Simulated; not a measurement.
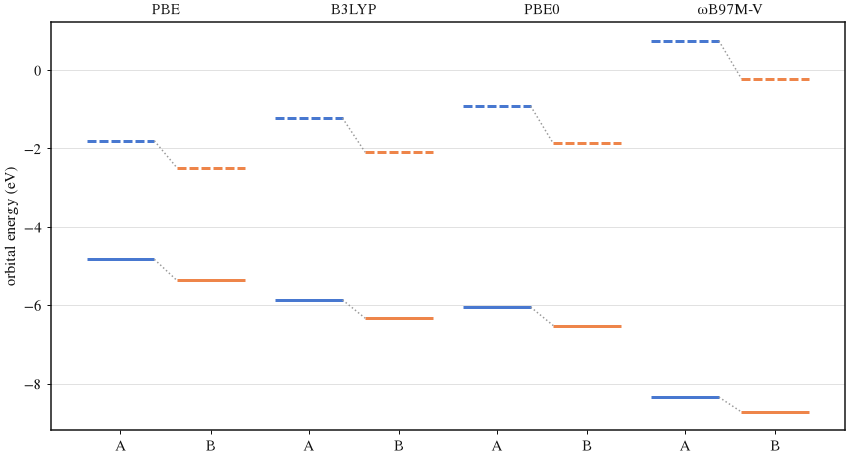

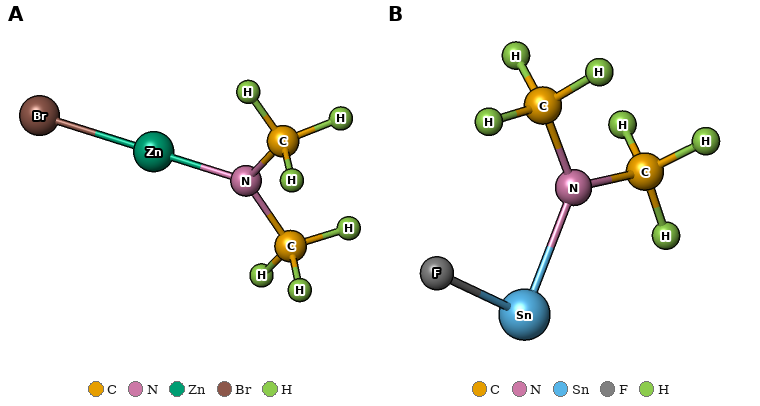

One change: A, C₂H₆BrNZn (SMILES C[N](C)[Zn][Br]), becomes B, C₂H₆FNSn (SMILES C[N](C)[Sn][F]). ZnBr (bound through Zn) on N is replaced by SnF (bound through Sn). HOMO (solid) and LUMO (dashed) computed in def2-TZVPP at PBE0-D4/def2-TZVP geometries, both minima by their frequencies, gas phase. Empty levels above zero depend strongly on the basis.

What does the change do to HOMO and LUMO?

Answer. PBE: the HOMO falls by 0.54 eV, the LUMO falls by 0.69 eV, and the separation goes from 3.02 to 2.87 eV. B3LYP: the HOMO falls by 0.46 eV, the LUMO falls by 0.87 eV, and the separation goes from 4.64 to 4.23 eV. PBE0: the HOMO falls by 0.47 eV, the LUMO falls by 0.95 eV, and the separation goes from 5.13 to 4.65 eV. ωB97M-V: the HOMO falls by 0.38 eV, the LUMO falls by 0.97 eV, and the separation goes from 9.09 to 8.50 eV.

Do the functionals agree on the effect?

Answer. They agree on the direction for both levels; the HOMO shift lies between −0.54 and −0.38 eV and the LUMO shift between −0.97 and −0.69 eV, while the separations themselves differ by up to 6.1 eV between functionals.

Caveats: core potentials past krypton; spin-orbit coupling is left out, and with Sn it can shift these values; one conformer of each flexible molecule.
